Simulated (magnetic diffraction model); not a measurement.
# HoFe₄P₁₂: nuclear and magnetic neutron lines

A calculated neutron powder pattern of HoFe₄P₁₂ in the cubic space group Im3̄, a = 7.971 Å, at a wavelength of 1.594 Å. The crystal is hypothetical, and its magnetic structure is assumed: ferrimagnetic order, moments of 8.8 μ_B on Ho and 2.44 μ_B on Fe along a; form factor of Ho³⁺ and Fe²⁺. Intensities are relative to the strongest nuclear line (100).

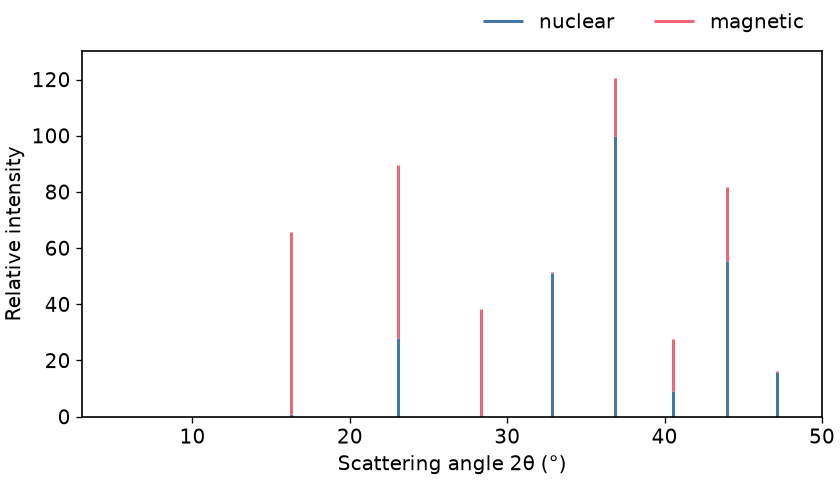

The magnetic cell is the crystal's own, so magnetic lines stand where its lattice allows nuclear ones (some of which have hardly any nuclear intensity). The magnetic part is strongest on 1 1 0 at 16.3°, where it makes up 99 % of the line.
